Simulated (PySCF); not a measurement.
**UHF/def2-SVP run of C4H6O− (SMILES [O-][CH]C1CC1)**

What is the vertical ionisation energy of C4H6O− at UHF/def2-SVP? The job is set up through a Python script.

Program for the calculation: PySCF 2.14.0.

### Step 1. The structure to begin with

C4H6O−: 11 atoms, total charge -1, spin state doublet. SMILES: `[O-][CH]C1CC1`. The shape is that of a GFN2-xTB optimisation. This is one conformer, not always the lowest.

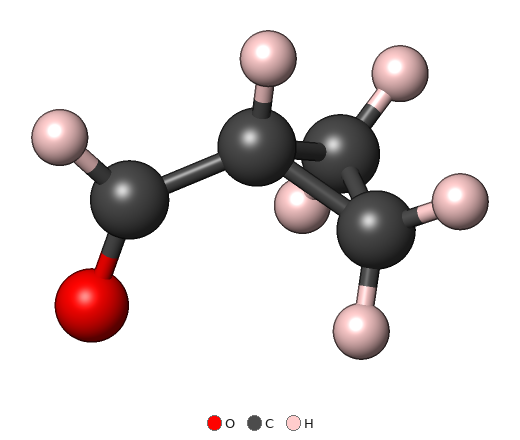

Viewed from a chosen angle; oxygen red, carbon dark grey, hydrogen pink.

### Step 2. The energy at UHF/def2-SVP

Contents of job.py:

```python
from pyscf import gto

molecule = gto.M(
    atom='''
O     -3.086546     3.121884    -0.074493
C     -0.753982     2.883363     0.655829
C      0.760634     0.595453     0.495864
C     -0.369045    -2.044268     0.806365
C      0.626709    -1.268422    -1.746239
H      0.303603     4.568224     1.340987
H      2.657031     0.810825     1.277927
H      0.663596    -3.476945     1.851875
H     -2.395568    -2.151321     1.013819
H      2.341352    -2.168366    -2.423026
H     -0.747784    -0.870427    -3.198909
''',
    charge=-1,
    spin=1,
    unit='bohr',
    basis='def2-svp',
    max_memory=1860,
    verbose=3,
)

hf = molecule.UHF()
hf.conv_tol = 1e-10
hf.kernel()
if not hf.converged:
    hf = hf.newton().run(hf.mo_coeff, hf.mo_occ)

energy = hf.e_tot
print('E(%s) = %.9f' % ('HF', energy))
```

Command:

```
$ OMP_NUM_THREADS=1 python job.py
```

Output:

```text
converged SCF energy = -229.533387625677  <S^2> = 0.77108595  2S+1 = 2.020976
E(HF) = -229.533387626
```

Run time: 3.3 s. Hardware: 1 thread of Arm Neoverse V2, shared host; peak memory 0.22 GiB.

### Step 3. Singlet neutral C4H6O

Contents of run.py:

```python
from pyscf import gto, scf

mol = gto.Mole()
mol.atom = '''
O     -1.633330     1.652030    -0.039420
C     -0.398990     1.525810     0.347050
C      0.402510     0.315100     0.262400
C     -0.195290    -1.081780     0.426710
C      0.331640    -0.671220    -0.924070
H      0.160660     2.417400     0.709620
H      1.406040     0.429070     0.676250
H      0.351160    -1.839920     0.979970
H     -1.267680    -1.138430     0.536490
H      1.238990    -1.147450    -1.282210
H     -0.395710    -0.460610    -1.692790
'''
mol.basis = 'def2-svp'
mol.verbose = 3
mol.spin = 0
mol.charge = 0
mol.max_memory = 1860
mol.build()

hf = scf.RHF(mol)
hf.conv_tol = 1e-10
hf.kernel()
if not hf.converged:
    hf = hf.newton().run(hf.mo_coeff, hf.mo_occ)

e_final = hf.e_tot
print('Final energy', e_final)
```

Command:

```
$ OMP_NUM_THREADS=1 python run.py
```

Output:

```text
converged SCF energy = -229.593793785579
Final energy -229.59379378557853
```

It took 1.8 s on 1 thread of Arm Neoverse V2, shared host; peak memory 0.2 GiB.

### Step 4. Summary of results

At UHF/def2-SVP:

| quantity | value |
| --- | --- |
| doublet C4H6O−: total energy | -229.53339 Eh |
| doublet C4H6O−: HOMO energy (highest over α and β) | 0.17 eV |
| doublet C4H6O−: LUMO energy (lowest over α and β) | 9.16 eV |
| doublet C4H6O−: ⟨S²⟩ | 0.771 |
| singlet neutral C4H6O: total energy | -229.59379 Eh |
| singlet neutral C4H6O: dipole moment | 3.72 D |
| singlet neutral C4H6O: HOMO energy | -11.49 eV |
| singlet neutral C4H6O: LUMO energy | 3.01 eV |
| singlet neutral C4H6O: HOMO–LUMO gap | 14.49 eV |
| vertical detachment energy (to the singlet neutral) | -1.644 eV |

In words: The species is unbound against losing an electron at this level, by 1.64 eV (−159 kJ/mol); missing correlation or diffuse functions can give that sign where the real anion is bound. Only the singlet of the ionised species was computed; a triplet could lie lower. Mulliken charges (doublet C4H6O−) run from -0.68 on O1 to +0.09 on C2. The HOMO (doublet C4H6O−) lies at positive energy, 0.17 eV: the electron is unbound at this level or held by a compact basis; values depend on the basis. Mulliken charges (singlet neutral C4H6O) run from -0.45 on O1 to +0.39 on C2; they depend strongly on the basis.
